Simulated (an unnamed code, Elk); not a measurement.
## InGaFeS4: X-ray structure factors from the self-consistent density

The structure of InGaFeS4 used here is made up (a known structure type with other elements) and was relaxed beforehand with PBE. The aim is the Fourier transform of its all-electron density, F(hkl), set beside the sum over free spherical atoms that refinements use.

Calculated with Elk 11.2.3 (patched build); DFT, PBE, all-electron APW+lo, Dirac cores, scalar-relativistic bands, static density, ferromagnetic start.

The structure was built from a prototype and need not be the compound's stable phase.

## Step 1: Starting point

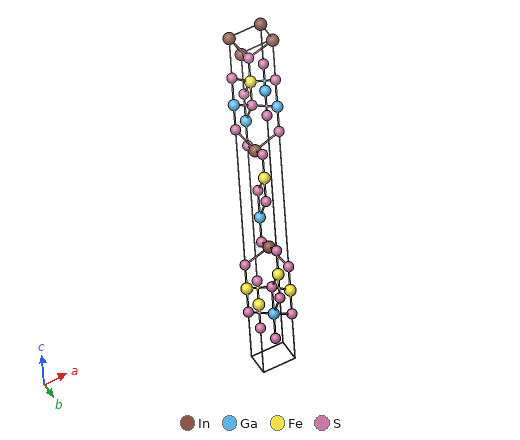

The starting structure, seen from a free direction (indium brown, gallium blue, iron yellow, sulfur pink). This picture shows the conventional cell, with its axes. Bonds to atoms that aren't drawn are left out. Some periodic images of atoms are drawn too.

## Step 2: Ground state and structure factors

An all-electron density is needed, since X-rays see the cores too. Task 0 finds the density and task 195 Fourier-transforms it; tshift is off so that phases refer to the origin typed.

Contents of elk.in:

```
tasks
  0
  195
  196

xctype
  20

spinpol
  .true.

rgkmax
  7.0

gmaxvr
  14.0

lmaxo
  7

lmaxapw
  8

swidth
  0.002

tshift
  .false.

ramdisk
  .false.

hmaxvr
  5.5

maxscl
  120

epspot
  1e-06

reducebf
  0.8

sppath
  './'

avec
  3.75801663561 2.16969191587 19.25808513699
  -3.75801663561 2.16969191587 19.25808513699
  0.00000000000 -4.33938383271 19.25808513688

atoms
  4
  'In.in'
  1
  0.0037198742 0.0037198742 0.0037198742   0.000000 0.000000 0.000000
  'Ga.in'
  1
  0.2121303530 0.2121303530 0.2121303530   0.000000 0.000000 0.000000
  'Fe.in'
  1
  0.7874081961 0.7874081961 0.7874081961   0.000000 0.000000 -0.070000
  'S.in'
  4
  0.2896238253 0.2896238253 0.2896238253   0.000000 0.000000 0.000000
  0.7132970561 0.7132970561 0.7132970561   0.000000 0.000000 0.000000
  0.1279630099 0.1279630099 0.1279630099   0.000000 0.000000 0.000000
  0.8610576863 0.8610576863 0.8610576863   0.000000 0.000000 0.000000

ngridk
  6 6 6
```

Launch:

```
$ OMP_NUM_THREADS=4 elk
```

Numbers of over 12 decimals in the logs are rounded to 6 here.

Log:

```text
┌─────────────────────────┐
│ Elk code version 11.2.3 │
└─────────────────────────┘

All units are atomic (Hartree, Bohr, etc.)

┌─────────────────────────────────────────────────┐
│ Ground-state run starting from atomic densities │
└─────────────────────────────────────────────────┘

Lattice vectors :
   3.758016636       2.169691916       19.25808514
  -3.758016636       2.169691916       19.25808514
   0.000000000      -4.339383833       19.25808514

Reciprocal lattice vectors :
  0.8359709278      0.4826480402      0.1087540681
 -0.8359709278      0.4826480402      0.1087540681
  0.6952034966E-17 -0.9652960804      0.1087540681

Unit cell volume      :    942.1523200
Brillouin zone volume :   0.2632803722

Muffin-tin inner radius fraction :   0.1000000000E-01

Nuclei treated as point charges

Species : 1 (In)
 parameters loaded from : In.in
 name : indium
 nuclear charge    :   -49.00000000
 electronic charge :    49.00000000
 atomic mass :    209300.4102
 muffin-tin radius :    2.600000000
 number of radial points in muffin-tin :   1193
 inner part over the whole radius :   0.9943151076E-02
 number on inner part of muffin-tin    :    850
 approximate nuclear radius :   0.8768807633E-04
 number of mesh points to nuclear radius :    427
 atomic positions (lattice), magnetic fields (Cartesian) :
  1 :   0.00371987  0.00371987  0.00371987    0.00000000  0.00000000  0.00000000

Species : 2 (Ga)
 parameters loaded from : Ga.in
 name : gallium
 nuclear charge    :   -31.00000000
 electronic charge :    31.00000000
 atomic mass :    127097.2539
 muffin-tin radius :    2.398727486
 number of radial points in muffin-tin :    993
 inner part over the whole radius :   0.9954430705E-02
 number on inner part of muffin-tin    :    702
 approximate nuclear radius :   0.7562051033E-04
 number of mesh points to nuclear radius :    339
 atomic positions (lattice), magnetic fields (Cartesian) :
  1 :   0.21213035  0.21213035  0.21213035    0.00000000  0.00000000  0.00000000

Species : 3 (Fe)
 parameters loaded from : Fe.in
 name : iron
 nuclear charge    :   -26.00000000
 electronic charge :    26.00000000
 atomic mass :    101799.2075
 muffin-tin radius :    2.193936239
 number of radial points in muffin-tin :    993
 inner part over the whole radius :   0.9848751063E-02
 number on inner part of muffin-tin    :    698
 approximate nuclear radius :   0.7160107270E-04
 number of mesh points to nuclear radius :    333
 atomic positions (lattice), magnetic fields (Cartesian) :
  1 :   0.78740820  0.78740820  0.78740820    0.00000000  0.00000000 -0.07000000

Species : 4 (S)
 parameters loaded from : S.in
 name : sulphur
 nuclear charge    :   -16.00000000
 electronic charge :    16.00000000
 atomic mass :    58450.91931
 muffin-tin radius :    2.010041901
 number of radial points in muffin-tin :    793
 inner part over the whole radius :   0.9970493034E-02
 number on inner part of muffin-tin    :    553
 approximate nuclear radius :   0.6195814986E-04
 number of mesh points to nuclear radius :    252
 atomic positions (lattice), magnetic fields (Cartesian) :
  1 :   0.28962383  0.28962383  0.28962383    0.00000000  0.00000000  0.00000000
  2 :   0.71329706  0.71329706  0.71329706    0.00000000  0.00000000  0.00000000
  3 :   0.12796301  0.12796301  0.12796301    0.00000000  0.00000000  0.00000000
  4 :   0.86105769  0.86105769  0.86105769    0.00000000  0.00000000  0.00000000

Total number of atoms per unit cell :    7
Total muffin-tin volume :    311.7408871
 ratio of muffin-tin to unit cell volume :   0.3308816213

Spin treatment :
 spin-polarised
 global magnetic field (Cartesian) :    0.000000000       0.000000000       0.000000000
 collinear magnetisation in z-direction

Number of Bravais lattice symmetries :   12
Number of crystal symmetries         :    6
Crystal has no inversion symmetry
Complex Hermitian eigensolver will be used

k-point grid :      6     6     6
k-point offset :    0.000000000       0.000000000       0.000000000
[...]
Coulomb                     :     -21359.946533656
 Coulomb potential           :     -16835.490975178
 nuclear-nuclear             :     -1224.6322013842
 electron-nuclear            :     -23460.309980855
 Hartree                     :      3324.9956485831
 Madelung                    :     -12942.201046067
 xc potential                :     -512.51081749981
 xc effective B-field        :    -0.56620491460271E-01
 external B-field            :      0.000000
 exchange                    :     -386.42109188149
 correlation                 :     -7.889410
 electron entropic           :    -0.11454721346052E-02
 total energy                :     -10697.074219400
 (external B-field energy excluded from total)

Density of states at Fermi energy :    86.21743528
 (states/Hartree/unit cell)

Estimated indirect band gap :   0.7167183515E-03
 from k-point 1 to k-point 37
Estimated direct band gap   :   0.8281491487E-03
 at k-point 37

Charges :
 core                        :    98.00000000
 valence                     :    72.00000000
 interstitial                :    12.64821513
 muffin-tins (core leakage)
  species : 1 (In)
[...]
species : 2 (Ga)
[...]
species : 3 (Fe)
[...]
species : 4 (S)
[...]
total in muffin-tins        :    157.3517849
 total calculated charge     :    169.9956142
 total charge                :    170.0000000
 error                       :   0.4385783018E-02

Moments :
 interstitial                :   0.5998729358E-01
 muffin-tins
  species : 1 (In)
[...]
species : 2 (Ga)
[...]
species : 3 (Fe)
[...]
species : 4 (S)
[...]
total in muffin-tins        :    1.526393446
 total moment                :    1.586380739

RMS change in Kohn-Sham potential (target) :   0.3283941727E-06 (  0.1000000000E-05)
Absolute change in total energy (target)   :   0.2448452324E-04 (  0.1000000000E-03)

Convergence targets achieved

┌──────────────────┐
│ Loop number : 26 │
└──────────────────┘

Energies :
 Fermi                       :     0.210193
 sum of occupied eigenvalues :     -6290.8744576338
 electron kinetic            :      11057.183963892
 core electron kinetic       :      10518.820009820
 Coulomb                     :     -21359.946541897
 Coulomb potential           :     -16835.490967363
 nuclear-nuclear             :     -1224.6322013842
 electron-nuclear            :     -23460.310005243
 Hartree                     :      3324.9956647301
 Madelung                    :     -12942.201058216
 xc potential                :     -512.51083282532
 xc effective B-field        :    -0.56620103593539E-01
 external B-field            :      0.000000
 exchange                    :     -386.42109249751
 correlation                 :     -7.889410
 electron entropic           :    -0.11454707100239E-02
 total energy                :     -10697.074225906
 (external B-field energy excluded from total)

Density of states at Fermi energy :    86.21720286
 (states/Hartree/unit cell)

Estimated indirect band gap :   0.7172472647E-03
 from k-point 1 to k-point 37
Estimated direct band gap   :   0.8286690158E-03
 at k-point 37

Charges :
 core                        :    98.00000000
 valence                     :    72.00000000
 interstitial                :    12.64821475
 muffin-tins (core leakage)
  species : 1 (In)
[...]
species : 2 (Ga)
[...]
species : 3 (Fe)
[...]
species : 4 (S)
[...]
atom 2                    :    13.92715852     (  0.2479193528E-03)
   atom 3                    :    13.94438488     (  0.2476566341E-03)
   atom 4                    :    13.98819309     (  0.2496685315E-03)
 total in muffin-tins        :    157.3517853
 total calculated charge     :    169.9956142
 total charge                :    170.0000000
 error                       :   0.4385782882E-02

Moments :
 interstitial                :   0.5998935549E-01
 muffin-tins
  species : 1 (In)
[...]
species : 2 (Ga)
[...]
species : 3 (Fe)
[...]
species : 4 (S)
[...]
atom 2                    :  -0.1110952953E-01
   atom 3                    :   0.1952976002E-01
   atom 4                    :  -0.2832675282E-01
 total in muffin-tins        :    1.526389092
 total moment                :    1.586378448

┌──────────────────────────────┐
│ Self-consistent loop stopped │
└──────────────────────────────┘

Warning : core states of species 1 leak from the muffin-tin :   0.1283760719E-03

Warning : core states of species 2 leak from the muffin-tin :   0.7645317629E-03

Warning : core states of species 4 leak from the muffin-tin :   0.2496685315E-03

Wrote STATE.OUT
```

Wall time 23 min (4 threads of Arm Neoverse V1, shared host); peak memory 0.87 GiB.

SFACRHO.OUT:

```text

h k l indices transformed by vhmat matrix:
   1.000000000       0.000000000       0.000000000    
   0.000000000       1.000000000       0.000000000    
   0.000000000       0.000000000       1.000000000    

      h      k      l  multipl.   |H|            Re(F)            Im(F)           |F|

      0      0      0      1   0.0000000       170.00000      0.36243496E-15   170.00000    
     -1     -1     -1      1  0.32626220       6.9753113      -2.9914084       7.5896965    
      1      1      1      1  0.32626220       6.9753113       2.9914084       7.5896965    
      2      2      2      1  0.65252441       42.295293       9.0496566       43.252608    
     -2     -2     -2      1  0.65252441       42.295293      -9.0496566       43.252608    
      0      0      1      3  0.97140309       65.396079       4.9884722       65.586066    
     -1      0      0      3  0.97140309       65.396079      -4.9884722       65.586066    
     -3     -3     -3      1  0.97878661       69.310465      -1.7399220       69.332301    
      3      3      3      1  0.97878661       69.310465       1.7399220       69.332301    
      0     -1     -1      3  0.98949801      -26.372897      -4.0606841       26.683681    
      1      1      0      3  0.98949801      -26.372897       4.0606841       26.683681    
     -1     -2     -1      3   1.0587897       60.058419      -3.7203848       60.173541    
      2      1      1      3   1.0587897       60.058419       3.7203848       60.173541    
      2      1      2      3   1.1079182       50.523951       7.4156676       51.065269    
     -1     -2     -2      3   1.1079182       50.523951      -7.4156676       51.065269    
     -2     -3     -2      3   1.2293663       37.907140      -3.8782695       38.105016    
      3      2      2      3   1.2293663       37.907140       3.8782695       38.105016    
      3      3      2      3   1.2995204       36.920159      -3.1338948       37.052928
```

Elk indexes on the primitive cell of elk.in and gives |H| = 4π sin θ/λ in inverse bohr. Below, one row stands for each form hkl of the conventional cell (m members, Friedel mates merged), F is for one primitive cell and the density is static (no thermal factor). Free-atom factors are Waasmaier and Kirfel's, and R is Σm||F|−|F'||/Σm|F|.

| hkl | m | sin θ/λ (Å⁻¹) | abs F, DFT | neutral atoms | diff. | abs of complex diff. |
| --- | --- | --- | --- | --- | --- | --- |
| 003 | 2 | 0.049 | 7.590 | 7.614 | -0.025 | 0.133 |
| 006 | 2 | 0.098 | 43.253 | 43.300 | -0.047 | 0.310 |
| 101 | 6 | 0.146 | 65.586 | 65.433 | +0.153 | 0.236 |
| 009 | 2 | 0.147 | 69.332 | 69.496 | -0.164 | 0.173 |
| 012 | 6 | 0.149 | 26.684 | 26.093 | +0.591 | 0.618 |
| 104 | 6 | 0.159 | 60.174 | 60.280 | -0.107 | 0.175 |
| 015 | 6 | 0.167 | 51.065 | 51.451 | -0.385 | 0.388 |
| 107 | 6 | 0.185 | 38.105 | 37.688 | +0.417 | 0.422 |
| 018 | 6 | 0.195 | 37.053 | 37.064 | -0.011 | 0.054 |
| 0 0 12 | 2 | 0.196 | 45.894 | 45.507 | +0.387 | 0.392 |
| 1 0 10 | 6 | 0.219 | 75.979 | 76.072 | -0.093 | 0.103 |
| 0 1 11 | 6 | 0.231 | 23.302 | 23.359 | -0.057 | 0.064 |
| 0 0 15 | 2 | 0.245 | 60.137 | 60.361 | -0.224 | 0.282 |
| 110 | 6 | 0.251 | 117.480 | 117.739 | -0.259 | 0.259 |
| 113 | 12 | 0.256 | 6.710 | 6.712 | -0.001 | 0.036 |
| 1 0 13 | 6 | 0.257 | 35.855 | 35.855 | -0.001 | 0.071 |
| 116 | 12 | 0.270 | 33.690 | 33.689 | +0.001 | 0.057 |
| 0 1 14 | 6 | 0.271 | 102.901 | 103.303 | -0.402 | 0.407 |

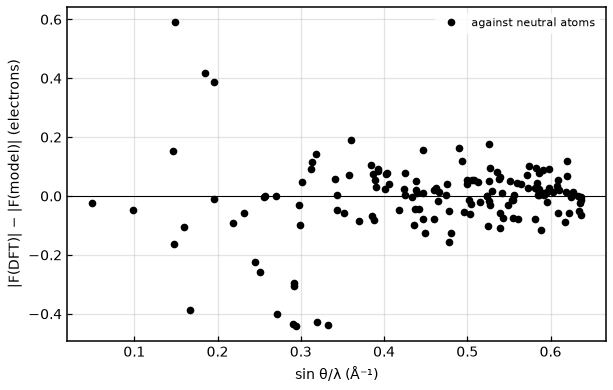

Difference between the calculated structure factors and the independent-atom ones.

## Step 3: The magnetisation density

The same run holds the spin density, and task 196 transforms it. The order is that of the start, and no other was tried.

SFACMAG_1.OUT:

```text

h k l indices transformed by vhmat matrix:
   1.000000000       0.000000000       0.000000000    
   0.000000000       1.000000000       0.000000000    
   0.000000000       0.000000000       1.000000000    

      h      k      l  multipl.   |H|            Re(F)            Im(F)           |F|

      0      0      0      1   0.0000000       1.5863785      0.29233557E-18   1.5863785    
     -1     -1     -1      1  0.32626220      -1.0427838      -1.3288823       1.6891791    
      1      1      1      1  0.32626220      -1.0427838       1.3288823       1.6891791    
      2      2      2      1  0.65252441     -0.28528252      -1.6045120       1.6296763    
     -2     -2     -2      1  0.65252441     -0.28528252       1.6045120       1.6296763    
      0      0      1      3  0.97140309      0.28115234      -1.2411697       1.2726150    
     -1      0      0      3  0.97140309      0.28115234       1.2411697       1.2726150    
     -3     -3     -3      1  0.97878661       1.2629708     -0.77041822       1.4794051    
      3      3      3      1  0.97878661       1.2629708      0.77041822       1.4794051    
      0     -1     -1      3  0.98949801      -1.1130418      0.56073078       1.2463069    
      1      1      0      3  0.98949801      -1.1130418     -0.56073078       1.2463069    
     -1     -2     -1      3   1.0587897      0.74063998     -0.99413423       1.2396977    
      2      1      1      3   1.0587897      0.74063998      0.99413423       1.2396977    
      2      1      2      3   1.1079182       1.1537403     -0.49515589       1.2555063    
     -1     -2     -2      3   1.1079182       1.1537403      0.49515589       1.2555063    
     -2     -3     -2      3   1.2293663      -1.1977958      0.74747959E-01   1.2001258
```

The total moment is 1.59 μB a cell; sphere moments: In1 -0.01, Ga2 -0.02, Fe3 +1.59, S4 -0.01, S5 -0.01, S6 +0.02, S7 -0.03 μB. Polarised neutrons measure spin and orbital magnetisation together; without spin-orbit coupling the run gives the spin part:

| hkl | sin θ/λ (Å⁻¹) | abs F_M (μB) |
| --- | --- | --- |
| 003 | 0.049 | 1.689 |
| 006 | 0.098 | 1.630 |
| 101 | 0.146 | 1.273 |
| 009 | 0.147 | 1.479 |
| 012 | 0.149 | 1.246 |
| 104 | 0.159 | 1.240 |
| 015 | 0.167 | 1.255 |
| 107 | 0.185 | 1.200 |
| 018 | 0.195 | 1.188 |
| 0 0 12 | 0.196 | 1.297 |
| 1 0 10 | 0.219 | 1.097 |
| 0 1 11 | 0.231 | 1.083 |
| 0 0 15 | 0.245 | 1.104 |
| 110 | 0.251 | 0.824 |

## Step 4: The highest occupied states alone

An energy window below the Fermi level keeps the highest occupied states, to see at which angles they scatter; shallow core shells can lie inside it and anion s states outside. No new self-consistency is needed.

Edit elk.in of step 2 so:

```diff
@@ -1,5 +1,3 @@
 tasks
-  0
   195
-  196
 
@@ -44,2 +42,5 @@
 
+wsfac
+  -0.341050 0.510190
+
 sppath
```

Launch:

```
$ OMP_NUM_THREADS=4 elk
```

Log:

```text
┌─────────────────────────────────┐
│ Elk code version 11.2.3 started │
└─────────────────────────────────┘

Info(readinput): the functional depends on the density's gradient
 muffin-tin radial points multiplied by    2.00000
 (not where nrmtscf is given)

┌────────────────────┐
│ Current task : 195 │
└────────────────────┘
Info(checkmt): changed muffin-tin radius of species 2 (Ga) from   2.4000 to   2.3987
Info(checkmt): changed muffin-tin radius of species 3 (Fe) from   2.4000 to   2.1939
Info(checkmt): changed muffin-tin radius of species 4 (S) from   2.2000 to   2.0100

Info(sfacrho): density structure factors written to SFACRHO.OUT

 Energy window :  -0.3410500000      0.5101900000

┌──────────────────┐
│ Elk code stopped │
└──────────────────┘
```

The job ended after 33 s (4 threads; peak memory 0.47 GiB; 60 s of CPU time).

States within 15 eV below the Fermi level hold 44.39 electrons; any levels below the window count with the cores, and a count that is not whole means the window cuts a band. Their amplitudes can exceed the total, where window and core parts have opposite phase:

| hkl | sin θ/λ (Å⁻¹) | abs F, window | abs F, all |
| --- | --- | --- | --- |
| 003 | 0.049 | 5.494 | 7.590 |
| 006 | 0.098 | 8.581 | 43.253 |
| 101 | 0.146 | 10.690 | 65.586 |
| 009 | 0.147 | 8.087 | 69.332 |
| 012 | 0.149 | 6.129 | 26.684 |
| 104 | 0.159 | 8.068 | 60.174 |
| 015 | 0.167 | 3.344 | 51.065 |
| 107 | 0.185 | 7.288 | 38.105 |
| 018 | 0.195 | 5.708 | 37.053 |
| 0 0 12 | 0.196 | 7.159 | 45.894 |

(Continued in part 2 of 2.)

[Logs are printed without paths, hosts, clocks, repeated set-up lines and the standing remarks that a program may print on its own settings, such as how far it seeks lower states.]

[Hosts, paths, dates, database ids (printed as entryN), source tags and the programs' standing remarks are cut or masked in the printed files.]
